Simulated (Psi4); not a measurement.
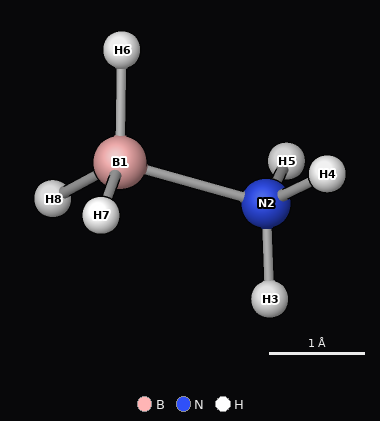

*The structure as given in the input (ball-and-stick view, seen at a tilt; atoms are numbered from 1 in the order of the input).*

Bond lengths as drawn: B–H 1.19 Å, B–N 1.66 Å and H–N 1.01 Å.

Frequency calculation of BNH₆ (part 1 of 3)

The run: frequency calculation of BNH₆ (B(NH3)H3). Method and program: HF/DZP, RHF (Psi4 1.11).

The geometry comes from this level: GFN2-xTB.

### The input (job.in)
```
memory 1600 MB

molecule mol {
  0 1
  B     -0.002200     0.002970    -0.830690
  N      0.002130    -0.003040     0.827960
  H     -0.956060     0.034440     1.153510
  H      0.515830     0.807160     1.152720
  H      0.449590    -0.854150     1.146140
  H      1.143350    -0.032090    -1.152840
  H     -0.545010     1.015160    -1.144860
  H     -0.607620    -0.970450    -1.151930
  symmetry c1
}

set {
  reference                  rhf
  level_shift                0.5
  maxiter                    50
  rotational_symmetry_number 3
}

frequencies('scf/DZP')
```

Run on 1 thread of Intel Xeon (Granite Rapids), 64 GiB of memory available, shared host.

Command:
```bash
psi4 job.in job.out -n 1
```

### Log
```
Psi4 1.11 release

gradient() will perform analytic gradient computation.

   => Loading Basis Set <=

    Name: DZP
    Role: ORBITAL
    Keyword: BASIS

         ---------------------------------------------------------
                                   SCF
                              RHF Reference
                        1 Threads,   1525 MiB Core
         ---------------------------------------------------------

  ==> Geometry <==

    Molecular point group: c1
    Full point group: C1

    Geometry (in Angstrom), charge = 0, multiplicity = 1:

       Center              X                  Y                   Z               Mass
    ------------   -----------------  -----------------  -----------------  -----------------
         B           -0.002383091584     0.003285562520    -0.909617226012    11.009305360000
         N            0.001946908416    -0.002724437480     0.749032773988    14.003074004430
         H           -0.956243091584     0.034755562520     1.074582773988     1.007825032230
         H            0.515646908416     0.807475562520     1.073792773988     1.007825032230
         H            0.449406908416    -0.853834437480     1.067212773988     1.007825032230
         H            1.143166908416    -0.031774437480    -1.231767226012     1.007825032230
         H           -0.545193091584     1.015475562520    -1.223787226012     1.007825032230
         H           -0.607803091584    -0.970134437480    -1.230857226012     1.007825032230

  Running in c1 symmetry.

  Rotational constants: A =      2.49233  B =      0.59387  C =      0.59383 [cm^-1]
  Rotational constants: A =  74718.30480  B =  17803.76318  C =  17802.69842 [MHz]
  Nuclear repulsion =   40.786411378503296

  Charge       = 0
  Multiplicity = 1
  Electrons    = 18
  Nalpha       = 9
  Nbeta        = 9

  ==> Algorithm <==

  SCF Algorithm Type is DF.
  DIIS enabled.
  MOM disabled.
  Fractional occupation disabled.
  Guess Type is SAD.
  Energy threshold   = 1.00e-08
  Density threshold  = 1.00e-08
  Integral threshold = 1.00e-12

  ==> Primary Basis <==

  Basis Set: DZP
    Blend: DZP
    Number of shells: 32
    Number of basis functions: 62
    Number of Cartesian functions: 62
    Spherical Harmonics?: false
    Max angular momentum: 2

   => Loading Basis Set <=

    Name: (DZP AUX)
    Role: JKFIT
    Keyword: DF_BASIS_SCF

  ==> Integral Setup <==

  DFHelper Memory: AOs need 0.011 GiB; user supplied 1.118 GiB.
  SCF_SUBTYPE=INCORE selected. In-core MEM_DF algorithm will be used.
  Using in-core AOs.

  ==> MemDFJK: Density-Fitted J/K Matrices <==

    J tasked:                   Yes
    K tasked:                   Yes
    wK tasked:                   No
    Memory [MiB]:              1144
    Algorithm:                 Core
    Schwarz Cutoff:           1E-12
    Mask sparsity (%):       0.0000
    Fitting Condition:        1E-10

   => Auxiliary Basis Set <=

  Basis Set: (DZP AUX)
    Blend: DEF2-UNIVERSAL-JKFIT
    Number of shells: 86
    Number of basis functions: 302
    Number of Cartesian functions: 302
    Spherical Harmonics?: false
    Max angular momentum: 4

  Minimum eigenvalue in the overlap matrix is 6.8042942432E-03.
  Reciprocal condition number of the overlap matrix is 1.0377909223E-03.
    Using symmetric orthogonalization.

  ==> Pre-Iterations <==

  SCF Guess: Superposition of Atomic Densities via on-the-fly atomic UHF (no occupation information).

   -------------------------
    Irrep   Nso     Nmo
   -------------------------
     A         62      62
   -------------------------
    Total      62      62
   -------------------------

  ==> Iterations <==

                           Total Energy        Delta E     RMS |[F,P]|

   @DF-RHF iter SAD:   -81.94013576256617   -8.19401e+01   0.00000e+00
   @DF-RHF iter   1:   -82.56256798298277   -6.22432e-01   5.34638e-03 DIIS/ADIIS
   @DF-RHF iter   2:   -82.62694055016611   -6.43726e-02   1.78350e-03 DIIS/ADIIS
   @DF-RHF iter   3:   -82.63334659123174   -6.40604e-03   4.87243e-04 DIIS/ADIIS
   @DF-RHF iter   4:   -82.63407262060204   -7.26029e-04   1.62008e-04 DIIS/ADIIS
   @DF-RHF iter   5:   -82.63413970322696   -6.70826e-05   3.03734e-05 DIIS
   @DF-RHF iter   6:   -82.63414494598464   -5.24276e-06   5.22870e-06 DIIS
   @DF-RHF iter   7:   -82.63414508139289   -1.35408e-07   9.34291e-07 DIIS
   @DF-RHF iter   8:   -82.63414508503162   -3.63873e-09   1.44469e-07 DIIS
   @DF-RHF iter   9:   -82.63414508513270   -1.01082e-10   2.04674e-08 DIIS
   @DF-RHF iter  10:   -82.63414508513478   -2.07478e-12   3.59964e-09 DIIS
  Energy and wave function converged.

  ==> Post-Iterations <==

    Orbital Energies [Eh]
    ---------------------

    Doubly Occupied:

       1A    -15.635970     2A     -7.526052     3A     -1.243963
       4A     -0.728433     5A     -0.728286     6A     -0.705029
       7A     -0.505863     8A     -0.410014     9A     -0.409952

    Virtual:

      10A      0.162315    11A      0.216598    12A      0.216606
      13A      0.275234    14A      0.316724    15A      0.316809
      16A      0.512203    17A      0.514418    18A      0.514689
      19A      0.514769    20A      0.618439    21A      0.671212
      22A      0.671223    23A      0.697315    24A      1.089916
      25A      1.120204    26A      1.120388    27A      1.296315
      28A      1.296370    29A      1.402901    30A      1.467677
      31A      1.479253    32A      1.479405    33A      1.787055
      34A      1.787116    35A      1.984518    36A      2.113594
      37A      2.113776    38A      2.118601    39A      2.186894
      40A      2.311830    41A      2.312133    42A      2.389742
      43A      2.471737    44A      2.471921    45A      2.646062
      46A      2.646202    47A      2.669004    48A      2.875746
      49A      2.909321    50A      2.909462    51A      3.118322
      52A      3.118670    53A      3.342936    54A      3.458327
      55A      3.468157    56A      3.468412    57A      3.628531
      58A      3.628864    59A      4.386591    60A      5.038714
      61A     21.005556    62A     35.779344

    Final Occupation by Irrep:
              A
    DOCC [     9 ]
    NA   [     9 ]
    NB   [     9 ]

  @DF-RHF Final Energy:   -82.63414508513478

   => Energetics <=

    Nuclear Repulsion Energy =             40.7864113785032956
    One-Electron Energy =                -191.0539900619024252
    Two-Electron Energy =                  67.6334335982643609
    Total Energy =                        -82.6341450851347759

Computation Completed

Properties will be evaluated at   0.000000,   0.000000,   0.000000 [a0]

Properties computed using the SCF density matrix

 Multipole Moments:

 ------------------------------------------------------------------------------------
     Multipole            Electronic (a.u.)      Nuclear  (a.u.)        Total (a.u.)
 ------------------------------------------------------------------------------------

 L = 1.  Multiply by 2.5417464519 to convert [e a0] to [Debye]
 Dipole X            :          0.0045428            0.0013121            0.0058550
 Dipole Y            :         -0.0067141           -0.0012848           -0.0079988
 Dipole Z            :          1.7198124            0.4239032            2.1437156
 Magnitude           :                                                    2.1437385

 ------------------------------------------------------------------------------------

	total time  =          0 seconds =       0.00 minutes

         ------------------------------------------------------------
                                   SCF GRAD
         ------------------------------------------------------------

  ==> Geometry <==

    Molecular point group: c1
    Full point group: C1

    Geometry (in Angstrom), charge = 0, multiplicity = 1:

       Center              X                  Y                   Z               Mass
    ------------   -----------------  -----------------  -----------------  -----------------
         B           -0.002383091584     0.003285562520    -0.909617226012    11.009305360000
         N            0.001946908416    -0.002724437480     0.749032773988    14.003074004430
         H           -0.956243091584     0.034755562520     1.074582773988     1.007825032230
         H            0.515646908416     0.807475562520     1.073792773988     1.007825032230
         H            0.449406908416    -0.853834437480     1.067212773988     1.007825032230
         H            1.143166908416    -0.031774437480    -1.231767226012     1.007825032230
         H           -0.545193091584     1.015475562520    -1.223787226012     1.007825032230
         H           -0.607803091584    -0.970134437480    -1.230857226012     1.007825032230

  Nuclear repulsion =   40.786411378503296

  ==> Basis Set <==

  Basis Set: DZP
    Blend: DZP
    Number of shells: 32
    Number of basis functions: 62
    Number of Cartesian functions: 62
    Spherical Harmonics?: false
    Max angular momentum: 2

  ==> DFJKGrad: Density-Fitted SCF Gradients <==

    Gradient:                    1
    J tasked:                  Yes
    K tasked:                  Yes
    wK tasked:                  No
    Integrals threads:           1
    Memory [MiB]:             1144
    Schwarz Cutoff:          1E-12
    Fitting Condition:       1E-10

   => Auxiliary Basis Set <=

  Basis Set: (DZP AUX)
    Blend: DEF2-UNIVERSAL-JKFIT
    Number of shells: 86
    Number of basis functions: 302
    Number of Cartesian functions: 302
    Spherical Harmonics?: false
    Max angular momentum: 4

  -Total Gradient:
     Atom            X                  Y                   Z
    ------   -----------------  -----------------  -----------------
       1        0.000057292655    -0.000135438365     0.001633421304
       2       -0.000162452056    -0.000000157967    -0.004610942580
       3       -0.011138020373     0.000548360364    -0.000965758377
       4        0.006009755376     0.009498621857    -0.000895584509
       5        0.005278895843    -0.009988596626    -0.001036321887
       6       -0.010325495992     0.000337649110     0.002006297246
       7        0.004809286968    -0.009037408569     0.001895506684
       8        0.005470737580     0.008776970196     0.001973382119

	total time  =          0 seconds =       0.00 minutes

  Based on options and gradient (rms=5.53E-03), recommend projecting translations and projecting rotations.
hessian() will perform analytic frequency computation.

   => Loading Basis Set <=

    Name: DZP
    Role: ORBITAL
    Keyword: BASIS

         ---------------------------------------------------------
                                   SCF
                              RHF Reference
                        1 Threads,   1525 MiB Core
         ---------------------------------------------------------

  ==> Geometry <==

    Molecular point group: c1
    Full point group: C1

    Geometry (in Angstrom), charge = 0, multiplicity = 1:

       Center              X                  Y                   Z               Mass
    ------------   -----------------  -----------------  -----------------  -----------------
         B           -0.002383091584     0.003285562520    -0.909617226012    11.009305360000
         N            0.001946908416    -0.002724437480     0.749032773988    14.003074004430
         H           -0.956243091584     0.034755562520     1.074582773988     1.007825032230
         H            0.515646908416     0.807475562520     1.073792773988     1.007825032230
         H            0.449406908416    -0.853834437480     1.067212773988     1.007825032230
         H            1.143166908416    -0.031774437480    -1.231767226012     1.007825032230
         H           -0.545193091584     1.015475562520    -1.223787226012     1.007825032230
         H           -0.607803091584    -0.970134437480    -1.230857226012     1.007825032230

  Running in c1 symmetry.

  Rotational constants: A =      2.49233  B =      0.59387  C =      0.59383 [cm^-1]
  Rotational constants: A =  74718.30480  B =  17803.76318  C =  17802.69842 [MHz]
  Nuclear repulsion =   40.786411378503296

  Charge       = 0
  Multiplicity = 1
  Electrons    = 18
  Nalpha       = 9
  Nbeta        = 9

  ==> Algorithm <==

  SCF Algorithm Type is DF.
  DIIS enabled.
  MOM disabled.
  Fractional occupation disabled.
  Guess Type is SAD.
  Energy threshold   = 1.00e-08
  Density threshold  = 1.00e-08
  Integral threshold = 1.00e-12

  ==> Primary Basis <==

  Basis Set: DZP
    Blend: DZP
    Number of shells: 32
    Number of basis functions: 62
    Number of Cartesian functions: 62
    Spherical Harmonics?: false
    Max angular momentum: 2

   => Loading Basis Set <=

    Name: (DZP AUX)
    Role: JKFIT
    Keyword: DF_BASIS_SCF

  ==> Integral Setup <==

  DFHelper Memory: AOs need 0.011 GiB; user supplied 1.118 GiB.
  SCF_SUBTYPE=INCORE selected. In-core MEM_DF algorithm will be used.
  Using in-core AOs.

  ==> MemDFJK: Density-Fitted J/K Matrices <==

    J tasked:                   Yes
    K tasked:                   Yes
    wK tasked:                   No
    Memory [MiB]:              1144
    Algorithm:                 Core
    Schwarz Cutoff:           1E-12
    Mask sparsity (%):       0.0000
    Fitting Condition:        1E-10

   => Auxiliary Basis Set <=

  Basis Set: (DZP AUX)
    Blend: DEF2-UNIVERSAL-JKFIT
    Number of shells: 86
    Number of basis functions: 302
    Number of Cartesian functions: 302
    Spherical Harmonics?: false
    Max angular momentum: 4

  Minimum eigenvalue in the overlap matrix is 6.8042942432E-03.
  Reciprocal condition number of the overlap matrix is 1.0377909223E-03.
    Using symmetric orthogonalization.

  ==> Pre-Iterations <==

  SCF Guess: Superposition of Atomic Densities via on-the-fly atomic UHF (no occupation information).

   -------------------------
    Irrep   Nso     Nmo
   -------------------------
     A         62      62
   -------------------------
    Total      62      62
   -------------------------

  ==> Iterations <==

                           Total Energy        Delta E     RMS |[F,P]|

   @DF-RHF iter SAD:   -81.94013576256617   -8.19401e+01   0.00000e+00
   @DF-RHF iter   1:   -82.56256798298298   -6.22432e-01   5.34638e-03 DIIS/ADIIS
   @DF-RHF iter   2:   -82.62694055016630   -6.43726e-02   1.78350e-03 DIIS/ADIIS
   @DF-RHF iter   3:   -82.63334659123215   -6.40604e-03   4.87243e-04 DIIS/ADIIS
   @DF-RHF iter   4:   -82.63407262060235   -7.26029e-04   1.62008e-04 DIIS/ADIIS
   @DF-RHF iter   5:   -82.63413970322721   -6.70826e-05   3.03734e-05 DIIS
   @DF-RHF iter   6:   -82.63414494598481   -5.24276e-06   5.22870e-06 DIIS
   @DF-RHF iter   7:   -82.63414508139314   -1.35408e-07   9.34291e-07 DIIS
   @DF-RHF iter   8:   -82.63414508503186   -3.63872e-09   1.44469e-07 DIIS
   @DF-RHF iter   9:   -82.63414508513293   -1.01068e-10   2.04674e-08 DIIS
   @DF-RHF iter  10:   -82.63414508513490   -1.97531e-12   3.59964e-09 DIIS
  Energy and wave function converged.

  ==> Post-Iterations <==

    Orbital Energies [Eh]
    ---------------------

    Doubly Occupied:

       1A    -15.635970     2A     -7.526052     3A     -1.243963
       4A     -0.728433     5A     -0.728286     6A     -0.705029
       7A     -0.505863     8A     -0.410014     9A     -0.409952

    Virtual:
```

Cost: the Psi4 run behind this (8 atoms in its input) took 6.6 s on one thread of Intel Xeon 6975P-C (Granite Rapids). The machine was shared with other jobs, which can slow a run.
